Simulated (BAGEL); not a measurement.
# B2NH3F (SMILES B[N]BF) at ROHF/aug-cc-pVDZ (density fitting with qzvpp-jkfit)

Aim: the vertical doublet–quartet gap of B2NH3F at ROHF/aug-cc-pVDZ (density fitting with qzvpp-jkfit), from 2 runs. 

The calculation is run with BAGEL 1.2.2.

2 further runs of the same task are left out: 2 set aside as unsound or not needed.

### Step 1. The system as given

The species is B2NH3F (7 atoms), meant as a doublet with charge 0. SMILES: `B[N]BF`. Geometry: relaxed at GFN2-xTB. This is one conformer, not always the lowest.

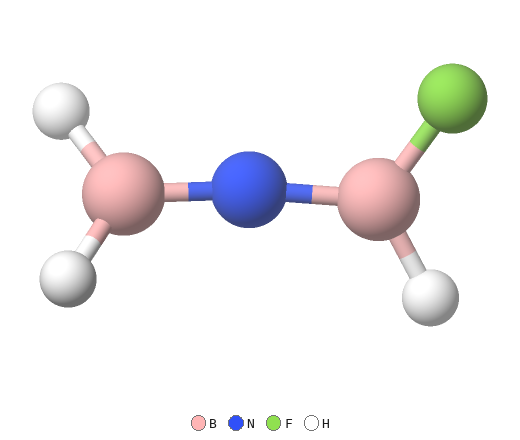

The structure, seen from a chosen angle (boron pink, nitrogen blue, fluorine green, hydrogen white).

### Step 2. The energy at ROHF/aug-cc-pVDZ (density fitting with qzvpp-jkfit)

The input, input.json:

```json
{ "bagel": [

{
  "title": "molecule",
  "basis": "aug-cc-pvdz.json",
  "df_basis": "qzvpp-jkfit",
  "angstrom": "true",
  "geometry": [
    { "atom": "B", "xyz": [      -0.833390,       1.052730,      -0.144290 ] },
    { "atom": "N", "xyz": [      -0.035920,       0.019970,       0.073430 ] },
    { "atom": "B", "xyz": [       0.844810,      -1.022290,       0.140430 ] },
    { "atom": "F", "xyz": [       0.537740,      -2.158210,       0.763150 ] },
    { "atom": "H", "xyz": [      -0.844980,       1.647720,      -1.161250 ] },
    { "atom": "H", "xyz": [      -1.582900,       1.424760,       0.686210 ] },
    { "atom": "H", "xyz": [       1.914640,      -0.964670,      -0.357690 ] }
  ]
},

{ "title": "rohf", "nopen": 1 },

{ "title": "print", "file": "orbitals.molden", "orbitals": "true" }

]}
```

The basis set aug-cc-pVDZ is read from a file made from the Basis Set Exchange's data (not shown).

The run is started by

```sh
$ BAGEL_NUM_THREADS=1 BAGEL input.json > input.out
```

What it wrote:

```text
* using 1 threads per process

  ===============================================================
  ===============================================================

  *** Geometry ***

  { "atom" : "B", "xyz" : [     -1.574879,      1.989371,     -0.272669 ] },
  { "atom" : "N", "xyz" : [     -0.067879,      0.037738,      0.138763 ] },
  { "atom" : "B", "xyz" : [      1.596460,     -1.931848,      0.265374 ] },
  { "atom" : "F", "xyz" : [      1.016181,     -4.078426,      1.442144 ] },
  { "atom" : "H", "xyz" : [     -1.596781,      3.113740,     -2.194444 ] },
  { "atom" : "H", "xyz" : [     -2.991247,      2.692406,      1.296749 ] },
  { "atom" : "H", "xyz" : [      3.618145,     -1.822962,     -0.675936 ] },

  Number of auxiliary basis functions:      358

  Since a DF basis is specified, we compute 2- and 3-index integrals:
    o Being stored without compression. Storage requirement is 0.041 GB

  Number of basis functions:      119
  Number of electrons      :       29

    * METHOD: MOLECULE                             0.14

  *** Open-shell HF ***

  === Nuclear Repulsion ===
    90.1674551030

      * DIIS with orbital gradients will be used.

  === ROHF iteration (aug-cc-pvdz.json) ===
      0       -204.27178583          0.05634765           0.09
      1       -204.49638396          0.06559916           0.10
      2       -204.66265511          0.04197802           0.09
      3       -205.04523133          0.00960556           0.10
      4       -205.06660272          0.00364354           0.10
      5       -205.07370609          0.00228894           0.10
      6       -205.07808945          0.00076896           0.10
      7       -205.07918298          0.00028747           0.10
      8       -205.07935471          0.00020952           0.10
      9       -205.07939641          0.00017188           0.10
     10       -205.07946477          0.00010460           0.10
     11       -205.07949975          0.00004051           0.10
     12       -205.07951200          0.00001830           0.10
     13       -205.07951179          0.00000907           0.10
     14       -205.07951158          0.00000417           0.10
     15       -205.07951125          0.00000221           0.10
     16       -205.07951130          0.00000138           0.10
     17       -205.07951128          0.00000073           0.10
     18       -205.07951143          0.00000053           0.10
     19       -205.07951145          0.00000036           0.10
     20       -205.07951147          0.00000019           0.10
     21       -205.07951149          0.00000010           0.10
     22       -205.07951148          0.00000006           0.10
     23       -205.07951148          0.00000003           0.10
     24       -205.07951148          0.00000001           0.10
     25       -205.07951148          0.00000001           0.10
    * SCF iteration converged.

    * S^2 (ROHF) is 0.7500

    * Permanent dipole moment:
           (   -0.093585,    -0.388648,     0.200493) a.u.

    * METHOD: ROHF                                 2.71

    * METHOD: PRINT                                0.02

  ===============================================================
```

It took 3.3 s on 1 thread of Arm Neoverse V2, shared host; peak memory 0.12 GiB.

### Step 3. The quartet

The input, job.json:

```json
{ "bagel": [

{
  "title": "molecule",
  "basis": "aug-cc-pvdz.json",
  "df_basis": "qzvpp-jkfit",
  "angstrom": true,
  "geometry": [
    { "atom": "B", "xyz": [   -0.833390,    1.052730,   -0.144290 ] },
    { "atom": "N", "xyz": [   -0.035920,    0.019970,    0.073430 ] },
    { "atom": "B", "xyz": [    0.844810,   -1.022290,    0.140430 ] },
    { "atom": "F", "xyz": [    0.537740,   -2.158210,    0.763150 ] },
    { "atom": "H", "xyz": [   -0.844980,    1.647720,   -1.161250 ] },
    { "atom": "H", "xyz": [   -1.582900,    1.424760,    0.686210 ] },
    { "atom": "H", "xyz": [    1.914640,   -0.964670,   -0.357690 ] }
  ]
},
{
  "title": "rohf",
  "nopen": 3
},
{
  "title": "print",
  "file": "orbitals.molden",
  "orbitals": true
}

]}
```

The basis set aug-cc-pVDZ is read from a file made from the Basis Set Exchange's data (not shown).

The run is started by

```sh
$ BAGEL_NUM_THREADS=1 BAGEL job.json > job.out
```

What it wrote:

```text
* using 1 threads per process

  ===============================================================
  ===============================================================

  *** Geometry ***

  { "atom" : "B", "xyz" : [     -1.574879,      1.989371,     -0.272669 ] },
  { "atom" : "N", "xyz" : [     -0.067879,      0.037738,      0.138763 ] },
  { "atom" : "B", "xyz" : [      1.596460,     -1.931848,      0.265374 ] },
  { "atom" : "F", "xyz" : [      1.016181,     -4.078426,      1.442144 ] },
  { "atom" : "H", "xyz" : [     -1.596781,      3.113740,     -2.194444 ] },
  { "atom" : "H", "xyz" : [     -2.991247,      2.692406,      1.296749 ] },
  { "atom" : "H", "xyz" : [      3.618145,     -1.822962,     -0.675936 ] },

  Number of auxiliary basis functions:      358

  Since a DF basis is specified, we compute 2- and 3-index integrals:
    o Being stored without compression. Storage requirement is 0.041 GB

  Number of basis functions:      119
  Number of electrons      :       29

    * METHOD: MOLECULE                             0.14

  *** Open-shell HF ***

  === Nuclear Repulsion ===
    90.1674551030

      * DIIS with orbital gradients will be used.

  === ROHF iteration (aug-cc-pvdz.json) ===
      0       -203.98994902          0.05719064           0.09
      1       -204.15194405          0.06611412           0.10
      2       -204.20663606          0.05166328           0.10
      3       -204.78631477          0.00996949           0.10
      4       -204.81789753          0.00505317           0.10
      5       -204.83310795          0.00404571           0.10
      6       -204.85004527          0.00243997           0.10
      7       -204.85777092          0.00130071           0.10
      8       -204.86011998          0.00108363           0.10
      9       -204.86154763          0.00089668           0.10
     10       -204.86272072          0.00057214           0.10
     11       -204.86316166          0.00030129           0.10
     12       -204.86358813          0.00022783           0.10
     13       -204.86363291          0.00010871           0.10
     14       -204.86372254          0.00004992           0.10
     15       -204.86379197          0.00001910           0.10
     16       -204.86382256          0.00001056           0.10
     17       -204.86382680          0.00000605           0.10
     18       -204.86382382          0.00000288           0.10
     19       -204.86382695          0.00000147           0.10
     20       -204.86382740          0.00000073           0.09
     21       -204.86382827          0.00000040           0.10
     22       -204.86382826          0.00000020           0.09
     23       -204.86382825          0.00000010           0.10
     24       -204.86382827          0.00000004           0.10
     25       -204.86382825          0.00000002           0.10
     26       -204.86382824          0.00000001           0.10
     27       -204.86382824          0.00000000           0.10
    * SCF iteration converged.

    * S^2 (ROHF) is 3.7500

    * Permanent dipole moment:
           (   -0.814133,     0.574626,     0.001963) a.u.

    * METHOD: ROHF                                 2.88

    * METHOD: PRINT                                0.02

  ===============================================================
```

Wall time 3.3 s (1 thread of Arm Neoverse V2, shared host); peak memory 0.12 GiB.

### Step 4. Outcome

Level: ROHF/aug-cc-pVDZ (density fitting with qzvpp-jkfit).

| quantity | value |
| --- | --- |
| doublet: total energy | -205.07951 Eh |
| doublet: dipole moment | 1.14 D |
| doublet: ⟨S²⟩ | 0.750 |
| quartet: total energy | -204.86383 Eh |
| quartet: dipole moment | 2.53 D |
| quartet: ⟨S²⟩ | 3.750 |
| vertical energy of the quartet above the doublet | 5.869 eV |

At this shape the quartet lies 5.87 eV (135 kcal/mol) above the doublet.
